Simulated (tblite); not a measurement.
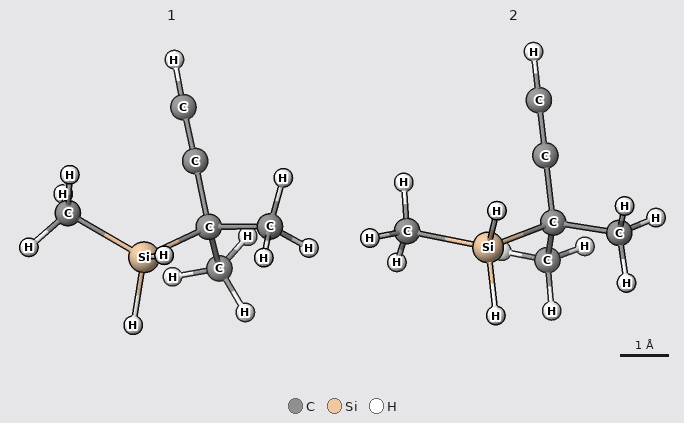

Two geometries of C6H12Si, drawn at one scale. One is the start of a relaxation, the other its converged end. The picture is a ball-and-stick view, seen from a free direction.

Level of theory: tblite 0.8.0, GFN2-xTB geometry optimisation, gas phase. 

Q: Which geometry has the lower energy?

A: Structure 2 is the relaxed one. The largest moves after the best rigid fit, 1.46 Å, are those of H atoms. By element the largest moves are H 1.46 Å, C 0.50 Å, Si 0.36 Å. Among the contacts that change: C–Si 1.825 → 1.928 Å, C–H 1.127 → 1.088 Å, C–Si 1.859 → 1.895 Å, C–C 1.477 → 1.449 Å. Bond angles that change, for instance: C–C–H 102.4° → 110.4°, C–Si–C 115.1° → 109.5°, H–C–H 113.5° → 108.5°. Among other motions, groups turn about C–C by about 45°, C–Si by about 40°, C–Si by about 35°. After 170 geometry steps the energy has fallen by 66.9 kJ/mol.

The GFN2-xTB geometry optimisation behind this (19 atoms in its input) took 2 s (wall time) on one thread of Arm Neoverse N1, with a peak memory of 0.18 GiB. The host was shared with other jobs.
